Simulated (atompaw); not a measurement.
**V: pseudopotential generation**

- system: vanadium (V, Z = 23), core [Ne], reference valence 3s2 3p6 3d3 4s2 4p0, valence charge 13.
- method: PAW (atompaw) potential, PBE, scalar-relativistic, made with atompaw 4.2.0.5

What the run reported:

- outcome: ended with an error
- hardware: 1 CPU thread, shared host
- wall time: 7.2 s

What went wrong:

The generator stopped with the message “atompaw: The overlap operator has at least one negative eigenvalue!”. In words: the overlap operator built from these waves and projectors is not positive definite.

The input:
```
V 23
GGA-PBE scalarrelativistic loggrid 1500 logderivrange -7 5 301
4 4 3 0 0 0
4 1 0
3 2 3
0 0 0
c
c
v
v
c
v
v
v
2
2.40 2.25 1.75 1.50
n
n
y
0.85
n
custom rrkj gramschmidtortho gaussian
3 0.5 troulliermartins
1.05
1.45
1.15
2.40
2.40
2.40
```

The lines that ask for output files, and the closing END, are left off the end of the input.

Launched with:
```bash
atompaw < V.input > V.log
```

Output:
```
 Completed calculations for V (AE)

 Exchange-correlation type: GGA, Perdew-Burke-Ernzerhof

 Radial integration grid is logarithmic
 r0 =   3.5730895E-04 h =   8.2181060E-03   n =      1500 rmax =   8.0000000E+01

 Scalar relativistic calculation

 AEatom converged in  36 iterations
   nz     =  23.00
   delta  =       8.065707617277E-17

 All Electron Orbital energies:
  n  l      occupancy      energy
  1  0      2.0000000E+00 -3.9429617E+02
  2  0      2.0000000E+00 -4.4293241E+01
  3  0      2.0000000E+00 -5.1622107E+00
  4  0      2.0000000E+00 -3.4560820E-01
  2  1      6.0000000E+00 -3.6981453E+01
  3  1      6.0000000E+00 -3.2369729E+00
  4  1      0.0000000E+00 -1.0612241E-01
  3  2      3.0000000E+00 -3.7959068E-01

 Total energy
   Total                    :    -1898.01046936665171

 ---
 Completed calculations for V (SC)

 Exchange-correlation type: GGA, Perdew-Burke-Ernzerhof

 Radial integration grid is logarithmic
 r0 =   3.5730895E-04 h =   8.2181060E-03   n =      1500 rmax =   8.0000000E+01

 Scalar relativistic calculation

 SCatom converged in   1 iterations
   nz     =  23.00
   delta  =       8.415514676172E-18

 Valence Electron Orbital energies:
  n  l      occupancy      energy
   3  0      2.0000000E+00 -5.1622107E+00
   4  0      2.0000000E+00 -3.4560820E-01
   3  1      6.0000000E+00 -3.2369729E+00
   4  1      0.0000000E+00 -1.0612241E-01
   3  2      3.0000000E+00 -3.7959068E-01

 Total energy
   Total                    :    -1898.01046936665534
   Valence                  :     -213.41390829464021

 PAW parameters:
       lmax =            2
         rc =    2.4132392004095853
        irc =         1074
   rc_shape =    2.2596614529013852
    rc_vloc =    1.7513866334485373
    rc_core =    1.5105131127728970
   Vloc: Norm-conserving Troullier-Martins with l= 3;e=   5.0000E-01
   Projector type: RRKJ pseudization + Gram-Schmidt ortho.
   Gaussian compensation charge shape with gausstol =   1.0000E-04

 Number of basis functions     6
 No.   n  nodes  l      Energy         Cp coeff         Occ
  1    3    2    0   -0.5162211E+01  0.1000000E+01  0.2000000E+01
  2    4    3    0   -0.3456082E+00 -0.3083428E-01  0.2000000E+01
  3    3    1    1   -0.3236973E+01  0.1000000E+01  0.6000000E+01
  4    4    2    1   -0.1061224E+00  0.1483646E+01  0.0000000E+00
  5    3    0    2   -0.3795907E+00  0.1000000E+01  0.3000000E+01
  6  999    1    2    0.8500000E+00 -0.5486325E+00  0.0000000E+00

 Eigenvalues of overlap operator (in the basis of projectors):
    1       -1.34039873E-01
    2        4.79279790E-01
    3        2.84221390E+00
    4        3.02966164E+00
    5        1.80304933E+04
    6        1.13185877E+05

The overlap operator has at least one negative eigenvalue!
It might be not positive definite...
Program is stopping.
This probably means that your projectors are too similar
or that your PAW basis is incomplete.
Advice: try to change your input parameters (f.i. : reference energies).
```

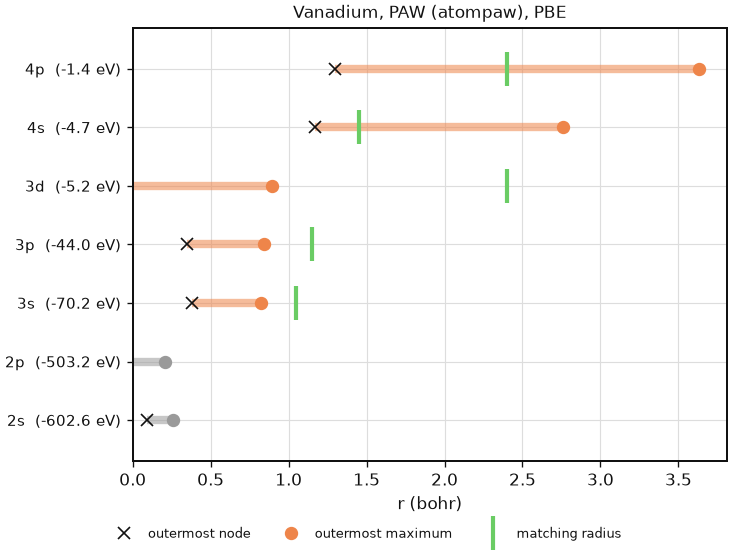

*Outer shells of the all-electron reference atom: each bar runs from the outermost node (or the nucleus) to the outermost maximum of u(r); the tick is the radius chosen for the pseudo-wave. Shells without a tick have no pseudo-wave of their own. Levels, nodes and maxima are from ld1.x, scalar-relativistic.*

- Radii against the shells: 3s: 1.05 bohr, outside the maximum; 3p: 1.15 bohr, outside the maximum; 3d: 2.40 bohr, outside the maximum; 4s: 1.45 bohr, between node and maximum; 4p: 2.40 bohr, between node and maximum.
